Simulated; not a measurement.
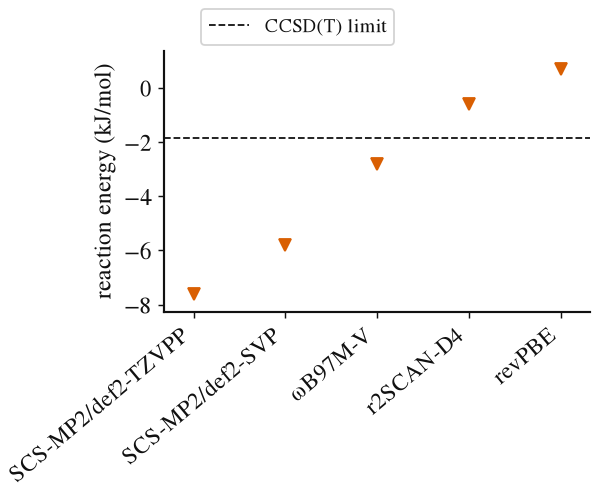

Electronic reaction energy of BGeSiH₇ ([BH2][GeH2][SiH3]) + PH₃ (P) → BGePH₆ ([BH2][GeH2][PH2]) + SiH₄ ([SiH4]) (SMILES in brackets) at several levels (functionals in def2-TZVPP unless a basis is named), isolated molecules at PBE0-D4 triple-zeta geometries, minima by their frequencies, no zero-point or thermal terms. The line is frozen-core CCSD(T) at the basis limit (MP2 extrapolated from triple and quadruple zeta, plus CCSD(T) less MP2 in a smaller set). No dispersion term is added to revPBE. The distance of SCS-MP2/def2-TZVPP and SCS-MP2/def2-SVP to the limit includes basis error.

> What range do the values span, the line included?

From −7.6 kJ/mol (SCS-MP2/def2-TZVPP) to 0.7 kJ/mol (revPBE).

> Which level comes closest to the line (CCSD(T) limit), and which misses most?

Closest ωB97M-V (−2.8 kJ/mol), against −1.9 kJ/mol; farthest SCS-MP2/def2-TZVPP (−7.6 kJ/mol).

Note: no scalar relativity up to krypton; outer-core shells are correlated without core-valence functions, which makes the correlated values less sure.
